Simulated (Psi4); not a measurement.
Energy and gradient calculation, with input and output: CH₇NOSi

The run: energy and gradient calculation of CH₇NOSi, SMILES C[SiH](N)O. Method and program: HF/def2-TZVP, RHF (Psi4 1.11).

The geometry comes from this level: PBE0-D4/def2-TZVP.

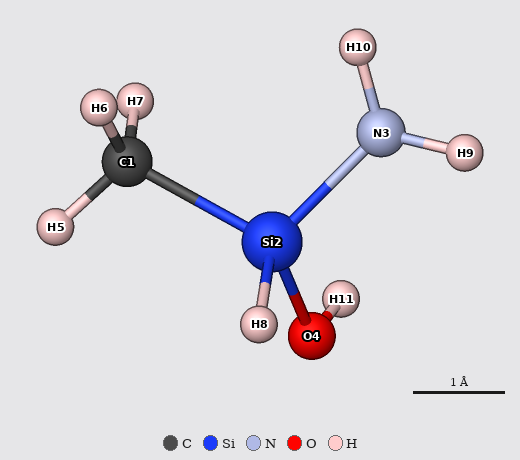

**Figure 1.** The input geometry (ball-and-stick view, seen at a tilt; atoms are numbered from 1 in the order of the input). Bond lengths as drawn: C–H 1.09 Å, C–Si 1.86 Å, H–N 1.01 Å, H–O 0.96 Å, H–Si 1.49 Å, N–Si 1.72 Å and O–Si 1.65 Å.

**The input (calc.dat)**
```
memory 1.6 GB

molecule {
  0 1
  C     -1.129400     0.882100     0.235100
  Si    -0.008300    -0.600100     0.125300
  N      1.601700    -0.007400     0.165700
  O     -0.240500    -1.494600    -1.240800
  H     -2.172900     0.574600     0.135600
  H     -1.021900     1.389000     1.198200
  H     -0.913700     1.605500    -0.555900
  H     -0.328800    -1.576900     1.199000
  H      2.389800    -0.626400     0.263000
  H      1.800800     0.901800     0.548300
  H      0.088400    -1.104500    -2.052800
  symmetry c1
}

set {
  basis     def2-TZVP
  reference rhf
  scf_type  df
  guess     modhuckel
}

result, w = gradient("hf", return_wfn=True)
```

Run on 1 thread of AMD EPYC (Zen 2), 16 GiB of memory available, shared host.

Launched with:
```bash
psi4 calc.dat calc.out -n 1
```

**Output**
```
Psi4 1.11 release

gradient() will perform analytic gradient computation.

   => Loading Basis Set <=

    Name: DEF2-TZVP
    Role: ORBITAL
    Keyword: BASIS

         ---------------------------------------------------------
                                   SCF
                              RHF Reference
                        1 Threads,   1525 MiB Core
         ---------------------------------------------------------

  ==> Geometry <==

    Molecular point group: c1
    Full point group: C1

    Geometry (in Angstrom), charge = 0, multiplicity = 1:

       Center              X                  Y                   Z               Mass
    ------------   -----------------  -----------------  -----------------  -----------------
         C           -1.189602753651     1.259112737707     0.370869950804    12.000000000000
         SI          -0.068502753651    -0.223087262293     0.261069950804    27.976926534650
         N            1.541497246349     0.369612737707     0.301469950804    14.003074004430
         O           -0.300702753651    -1.117587262293    -1.105030049196    15.994914619570
         H           -2.233102753651     0.951612737707     0.271369950804     1.007825032230
         H           -1.082102753651     1.766012737707     1.333969950804     1.007825032230
         H           -0.973902753651     1.982512737707    -0.420130049196     1.007825032230
         H           -0.389002753651    -1.199887262293     1.334769950804     1.007825032230
         H            2.329597246349    -0.249387262293     0.398769950804     1.007825032230
         H            1.740597246349     1.278812737707     0.684069950804     1.007825032230
         H            0.028197246349    -0.727487262293    -1.917030049196     1.007825032230

  Running in c1 symmetry.

  Rotational constants: A =      0.21245  B =      0.19405  C =      0.11852 [cm^-1]
  Rotational constants: A =   6369.06409  B =   5817.32761  C =   3553.13279 [MHz]
  Nuclear repulsion =  182.960591866162900

  Charge       = 0
  Multiplicity = 1
  Electrons    = 42
  Nalpha       = 21
  Nbeta        = 21

  ==> Algorithm <==

  SCF Algorithm Type is DF.
  DIIS enabled.
  MOM disabled.
  Fractional occupation disabled.
  Guess Type is MODHUCKEL.
  Energy threshold   = 1.00e-08
  Density threshold  = 1.00e-08
  Integral threshold = 1.00e-12

  ==> Primary Basis <==

  Basis Set: DEF2-TZVP
    Blend: DEF2-TZVP
    Number of shells: 74
    Number of basis functions: 172
    Number of Cartesian functions: 192
    Spherical Harmonics?: true
    Max angular momentum: 3

   => Loading Basis Set <=

    Name: (DEF2-TZVP AUX)
    Role: JKFIT
    Keyword: DF_BASIS_SCF

  ==> Integral Setup <==

  DFHelper Memory: AOs need 0.113 GiB; user supplied 1.118 GiB.
  SCF_SUBTYPE=INCORE selected. In-core MEM_DF algorithm will be used.
  Using in-core AOs.

  ==> MemDFJK: Density-Fitted J/K Matrices <==

    J tasked:                   Yes
    K tasked:                   Yes
    wK tasked:                   No
    Memory [MiB]:              1144
    Algorithm:                 Core
    Schwarz Cutoff:           1E-12
    Mask sparsity (%):       1.4941
    Fitting Condition:        1E-10

   => Auxiliary Basis Set <=

  Basis Set: (DEF2-TZVP AUX)
    Blend: DEF2-UNIVERSAL-JKFIT
    Number of shells: 155
    Number of basis functions: 483
    Number of Cartesian functions: 570
    Spherical Harmonics?: true
    Max angular momentum: 4

  Minimum eigenvalue in the overlap matrix is 9.1572603893E-04.
  Reciprocal condition number of the overlap matrix is 1.2691496987E-04.
    Using symmetric orthogonalization.

  ==> Pre-Iterations <==

   -------------------------------------------------------
    Irrep   Nso     Nmo     Nalpha   Nbeta   Ndocc  Nsocc
   -------------------------------------------------------
     A        172     172      21      21      21       0
   -------------------------------------------------------
    Total     172     172      21      21      21       0
   -------------------------------------------------------

  ==> Iterations <==

                           Total Energy        Delta E     RMS |[F,P]|

   @DF-RHF iter   1:  -459.08336117991036   -4.59083e+02   1.17639e-02 ADIIS/DIIS
   @DF-RHF iter   2:  -460.26943734550565   -1.18608e+00   2.57996e-03 ADIIS/DIIS
   @DF-RHF iter   3:  -460.35349631102639   -8.40590e-02   1.12714e-03 ADIIS/DIIS
   @DF-RHF iter   4:  -460.37040017361841   -1.69039e-02   2.42395e-04 ADIIS/DIIS
   @DF-RHF iter   5:  -460.37152904625862   -1.12887e-03   8.82521e-05 DIIS
   @DF-RHF iter   6:  -460.37169227008587   -1.63224e-04   2.01636e-05 DIIS
   @DF-RHF iter   7:  -460.37170510864615   -1.28386e-05   5.38994e-06 DIIS
   @DF-RHF iter   8:  -460.37170630812756   -1.19948e-06   1.46891e-06 DIIS
   @DF-RHF iter   9:  -460.37170640353150   -9.54039e-08   3.86226e-07 DIIS
   @DF-RHF iter  10:  -460.37170640858369   -5.05219e-09   1.28388e-07 DIIS
   @DF-RHF iter  11:  -460.37170640902389   -4.40195e-10   3.39333e-08 DIIS
   @DF-RHF iter  12:  -460.37170640906402   -4.01315e-11   8.46148e-09 DIIS
  Energy and wave function converged.

  ==> Post-Iterations <==

    Orbital Energies [Eh]
    ---------------------

    Doubly Occupied:

       1A    -68.776358     2A    -20.541919     3A    -15.530740
       4A    -11.198969     5A     -6.120929     6A     -4.228468
       7A     -4.228143     8A     -4.227858     9A     -1.328221
      10A     -1.133254    11A     -0.942250    12A     -0.731306
      13A     -0.658407    14A     -0.643123    15A     -0.570260
      16A     -0.559595    17A     -0.533078    18A     -0.526237
      19A     -0.498602    20A     -0.440862    21A     -0.404276

    Virtual:

      22A      0.126192    23A      0.148354    24A      0.157326
      25A      0.191681    26A      0.204981    27A      0.212560
      28A      0.234560    29A      0.244530    30A      0.249596
      31A      0.268327    32A      0.328564    33A      0.340357
      34A      0.356651    35A      0.379349    36A      0.394186
      37A      0.409667    38A      0.446519    39A      0.465646
      40A      0.485182    41A      0.515548    42A      0.543712
      43A      0.567661    44A      0.587995    45A      0.621213
      46A      0.642985    47A      0.651401    48A      0.667601
      49A      0.687155    50A      0.693615    51A      0.708771
      52A      0.737350    53A      0.750537    54A      0.765064
      55A      0.807618    56A      0.843266    57A      0.859035
      58A      0.906936    59A      0.966468    60A      0.993212
      61A      1.019651    62A      1.082932    63A      1.156610
      64A      1.196658    65A      1.213276    66A      1.257789
      67A      1.267406    68A      1.283195    69A      1.307825
      70A      1.331934    71A      1.387770    72A      1.410370
      73A      1.446394    74A      1.486107    75A      1.533897
      76A      1.556343    77A      1.584792    78A      1.657511
      79A      1.697527    80A      1.715134    81A      1.740351
      82A      1.762993    83A      1.803398    84A      1.820844
      85A      1.856799    86A      1.872271    87A      1.894353
      88A      1.913183    89A      1.930791    90A      1.979260
      91A      1.991443    92A      2.054369    93A      2.151212
      94A      2.166007    95A      2.187784    96A      2.210949
      97A      2.253332    98A      2.269829    99A      2.303986
     100A      2.355860   101A      2.363405   102A      2.381389
     103A      2.408701   104A      2.494448   105A      2.553696
     106A      2.615217   107A      2.632634   108A      2.663926
     109A      2.683029   110A      2.712165   111A      2.759556
     112A      2.767518   113A      2.787360   114A      2.810452
     115A      2.843544   116A      2.897363   117A      2.902252
     118A      2.937132   119A      2.974368   120A      3.114374
     121A      3.117142   122A      3.190800   123A      3.249017
     124A      3.258472   125A      3.339496   126A      3.455372
     127A      3.481202   128A      3.522889   129A      3.620292
     130A      3.643835   131A      3.671169   132A      3.722381
     133A      3.746317   134A      3.828857   135A      3.922691
     136A      3.942736   137A      3.981110   138A      4.255169
     139A      4.510566   140A      4.564598   141A      4.622515
     142A      4.633454   143A      4.700774   144A      4.745131
     145A      4.761951   146A      4.864276   147A      5.135998
     148A      5.212886   149A      5.280016   150A      5.486045
     151A      5.493990   152A      5.620729   153A      5.641796
     154A      5.697185   155A      5.726636   156A      5.744518
     157A      5.907794   158A      5.953764   159A      6.129836
     160A      6.725051   161A      6.911756   162A      6.950088
     163A      7.071239   164A      7.120665   165A      7.203395
     166A      7.274285   167A      7.534013   168A      7.565051
     169A     12.492646   170A     23.320283   171A     33.075999
     172A     45.083685

    Final Occupation by Irrep:
              A
    DOCC [    21 ]
    NA   [    21 ]
    NB   [    21 ]

  @DF-RHF Final Energy:  -460.37170640906402

   => Energetics <=

    Nuclear Repulsion Energy =            182.9605918661629005
    One-Electron Energy =                -999.0188844790004623
    Two-Electron Energy =                 355.6865862037735724
    Total Energy =                       -460.3717064090640179

Computation Completed

Properties will be evaluated at   0.000000,   0.000000,   0.000000 [a0]

Properties computed using the SCF density matrix

 Multipole Moments:

 ------------------------------------------------------------------------------------
     Multipole            Electronic (a.u.)      Nuclear  (a.u.)        Total (a.u.)
 ------------------------------------------------------------------------------------

 L = 1.  Multiply by 2.5417464519 to convert [e a0] to [Debye]
 Dipole X            :          1.0692014           -0.5508847            0.5183167
 Dipole Y            :         -2.8397986            3.5531292            0.7133306
 Dipole Z            :         -1.5554203            1.5798827            0.0244625
 Magnitude           :                                                    0.8820947

 ------------------------------------------------------------------------------------

	total time  =          3 seconds =       0.05 minutes

         ------------------------------------------------------------
                                   SCF GRAD
         ------------------------------------------------------------

  ==> Geometry <==

    Molecular point group: c1
    Full point group: C1

    Geometry (in Angstrom), charge = 0, multiplicity = 1:

       Center              X                  Y                   Z               Mass
    ------------   -----------------  -----------------  -----------------  -----------------
         C           -1.189602753651     1.259112737707     0.370869950804    12.000000000000
         SI          -0.068502753651    -0.223087262293     0.261069950804    27.976926534650
         N            1.541497246349     0.369612737707     0.301469950804    14.003074004430
         O           -0.300702753651    -1.117587262293    -1.105030049196    15.994914619570
         H           -2.233102753651     0.951612737707     0.271369950804     1.007825032230
         H           -1.082102753651     1.766012737707     1.333969950804     1.007825032230
         H           -0.973902753651     1.982512737707    -0.420130049196     1.007825032230
         H           -0.389002753651    -1.199887262293     1.334769950804     1.007825032230
         H            2.329597246349    -0.249387262293     0.398769950804     1.007825032230
         H            1.740597246349     1.278812737707     0.684069950804     1.007825032230
         H            0.028197246349    -0.727487262293    -1.917030049196     1.007825032230

  Nuclear repulsion =  182.960591866162900

  ==> Basis Set <==

  Basis Set: DEF2-TZVP
    Blend: DEF2-TZVP
    Number of shells: 74
    Number of basis functions: 172
    Number of Cartesian functions: 192
    Spherical Harmonics?: true
    Max angular momentum: 3

  ==> DFJKGrad: Density-Fitted SCF Gradients <==

    Gradient:                    1
    J tasked:                  Yes
    K tasked:                  Yes
    wK tasked:                  No
    Integrals threads:           1
    Memory [MiB]:             1144
    Schwarz Cutoff:          1E-12
    Fitting Condition:       1E-10

   => Auxiliary Basis Set <=

  Basis Set: (DEF2-TZVP AUX)
    Blend: DEF2-UNIVERSAL-JKFIT
    Number of shells: 155
    Number of basis functions: 483
    Number of Cartesian functions: 570
    Spherical Harmonics?: true
    Max angular momentum: 4

  -Total Gradient:
     Atom            X                  Y                   Z
    ------   -----------------  -----------------  -----------------
       1        0.005154950195    -0.004497701984     0.000191395161
       2       -0.001621910582     0.009705972316     0.004059997261
       3       -0.007632669093    -0.001030804319    -0.005647468904
       4       -0.008937778467    -0.016060258391     0.008684716744
       5       -0.004421152445    -0.001927478547    -0.000490894023
       6        0.000439016959     0.002159149861     0.004486811646
       7        0.001230208942     0.002918525286    -0.003656628523
       8       -0.001450465998    -0.003553895342     0.002119495844
       9        0.008615927857    -0.007595069069     0.001330826614
      10        0.001683754540     0.010758036715     0.004284799666
      11        0.006940118093     0.009123523475    -0.015363051489

	total time  =          2 seconds =       0.03 minutes

    Psi4 run time: 0:00:05.05
```

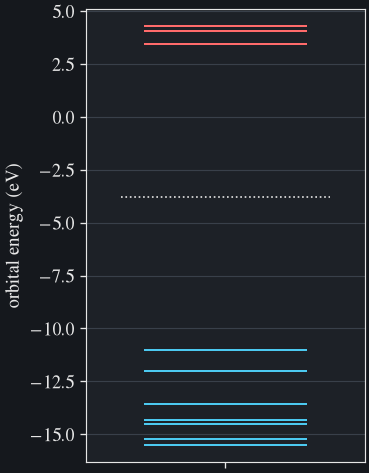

**Figure 2.** Orbital energies near the frontier; the dotted line parts filled from empty levels, and levels within 0.02 eV of each other stand side by side. Highest filled −11.00 eV, lowest empty 3.43 eV, 14.43 eV apart.

**Key numbers**

- outcome: converged
- total energy: −460.371706 hartree
- basis functions: 172
- largest force: 1.045 eV/Å
- HOMO: −11.00 eV
- LUMO: 3.43 eV
- dipole moment: 2.24 D
- wall time: 6.3 s
- peak memory: 0.35 GiB
